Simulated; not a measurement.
# KMgH₃: crystal structure

KMgH₃ (space group Pm3̄m, No. 221), a = 3.913 Å. Cell and atoms were relaxed with LDA.

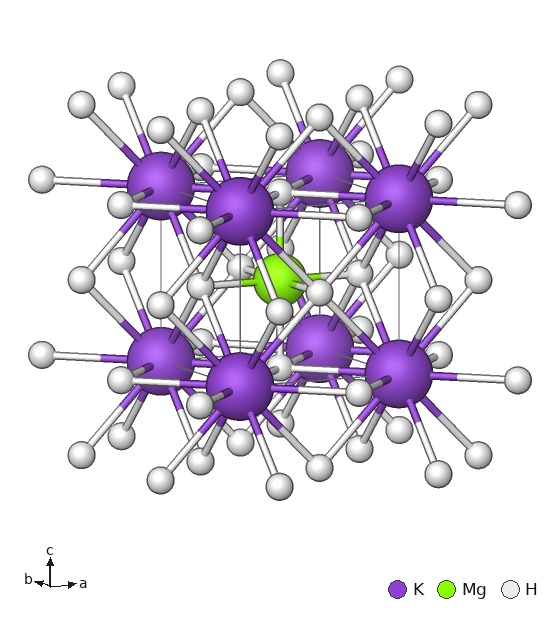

Atoms beyond the cell are drawn where they complete the neighbours of those inside.

**How many H atoms surround each K, and how are they arranged?** Twelve H, at the corners of a regular cuboctahedron, 2.77 Å away.

**By how many H atoms is Mg surrounded, and in which shape?** Six H, at the corners of a regular octahedron, 1.96 Å away.

This arrangement was built for the calculation; it isn't taken from a measured crystal.

Run time: 1.6 s on 4 threads of Arm Neoverse V1, shared host (cell relaxation, LDA, KMgH3, 5 atoms, k-mesh 8×8×8, cutoff 420 eV).
